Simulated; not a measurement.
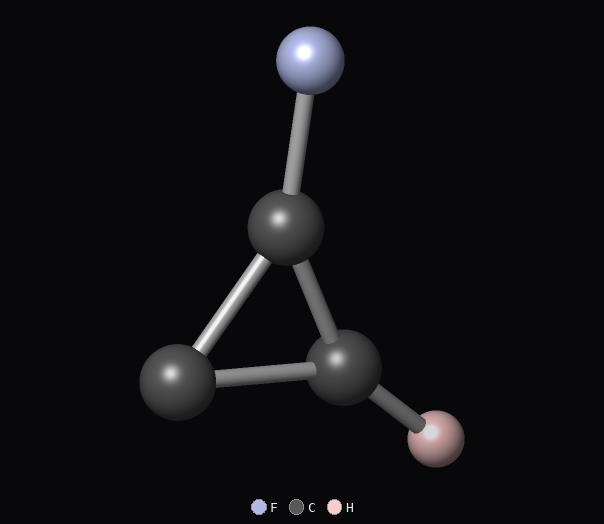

Every bond is drawn as one stick, whatever its order.

Identify the structure.

Formula C3HF. This geometry has Cs symmetry. All atoms lie on one plane.

More results for the same structure follow; atom numbers are the same in all pictures, views and colours differ. The geometry was computed by an optimisation with PBE0-D4/def2-TZVP. No frequency run is at hand to confirm it as a minimum.

### Dipole moment

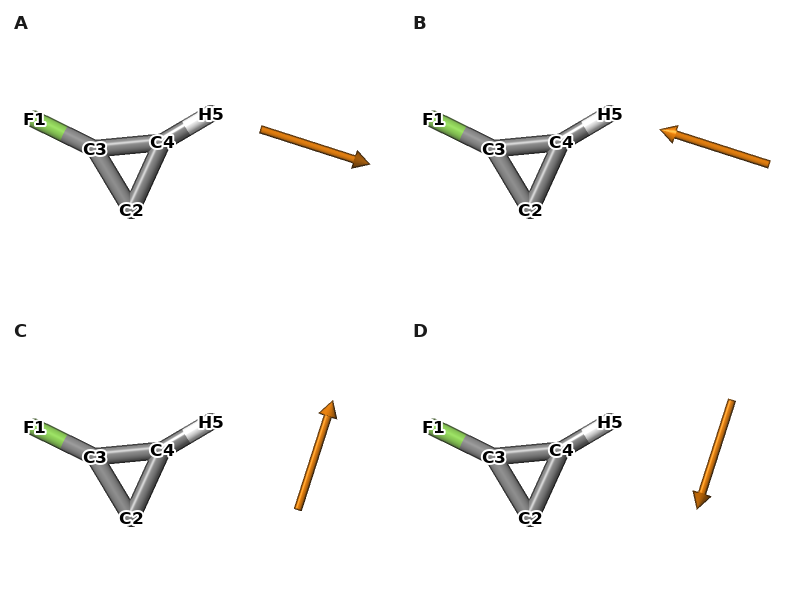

The same molecule four times, each with an arrow. No frequency run is at hand to confirm it as a minimum. Properties computed with RKS PBE0-D4/def2-TZVP.

> Which arrow points along the dipole moment, from the negative to the positive end?

C. The dipole moment is 3.05 D; it points from the side of C2 to the side of H5 (the outermost atoms at the two ends).

### Charges

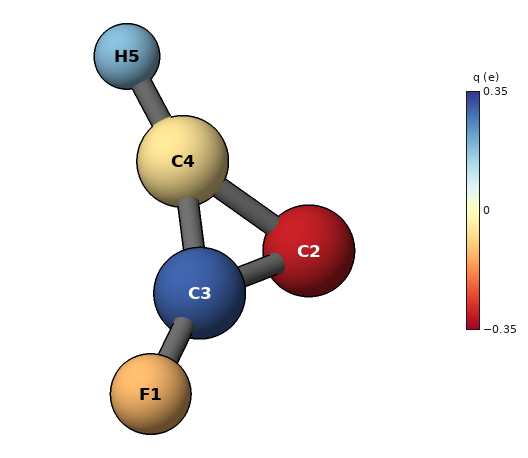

Atoms are coloured by their Mulliken charges. No frequency run is at hand to confirm it as a minimum. Method: RKS PBE0-D4/def2-TZVP.

> Which atom carries the highest charge (most positive or least negative)?

C3 (0.30 e).

> And the lowest?

C2 (−0.30 e).

List the Mulliken charges.

| atom | value (e) |
| --- | --- |
| F1 | −0.12 |
| C2 | −0.30 |
| C3 | 0.30 |
| C4 | −0.06 |
| H5 | 0.18 |

### Electronic properties

No frequency run is at hand to confirm it as a minimum. Level of theory: RKS PBE0-D4/def2-TZVPP.

Computed properties:

- HOMO energy (Kohn–Sham orbital): −7.12 eV
- LUMO energy (Kohn–Sham orbital): −1.06 eV
- HOMO–LUMO gap: 6.06 eV

Mulliken values depend strongly on the basis set and can even reverse the polarity of a bond.

Wall-clock times with 5 atoms in the input: PBE0-D4/def2-TZVPP, 0.75 s; PBE0-D4/def2-TZVP, 6 s. They ran on 2 threads of Intel Xeon 6975P-C. Launch command: `dft run in.yaml --threads 2 --pin off --events-out ev --progress --plain --max-ram 4352MiB`. This isn't a like-for-like benchmark. The hosts were shared with other jobs. The program was a development build.
